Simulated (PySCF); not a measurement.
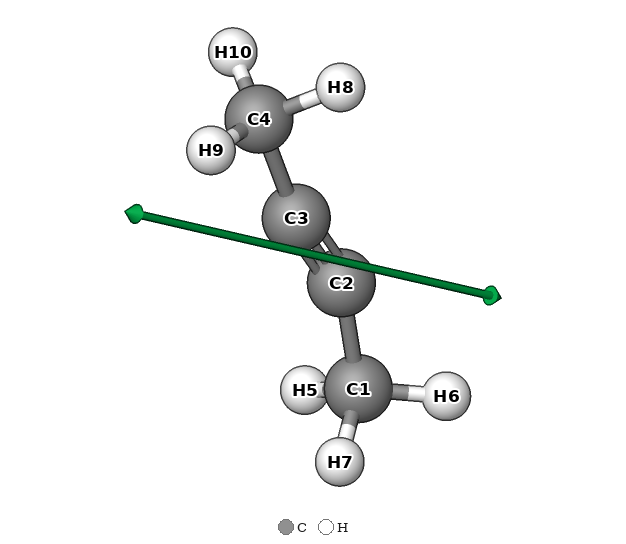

The double arrow shows the direction of the transition dipole to excited singlet state 2 (its length means nothing). Geometry: a frame of a GFN2-xTB molecular-dynamics simulation, not a minimum. Level of theory: TDDFT PBE0/def2-SVPD, vertical, gas phase, core orbitals frozen in the response (PySCF 2.14.0).

> Where does the transition lie, and how strong is it?

6.18 eV (200 nm), oscillator strength 0.025, mainly HOMO−1 → LUMO (weight 0.61); transition dipole 1.02 D.

Timing: the TDDFT PBE0/def2-SVPD run behind this (10 atoms in its input) took 4.3 s on one thread of Arm Neoverse V2, with a peak memory of 0.55 GiB. The host was shared, so the time is rough.
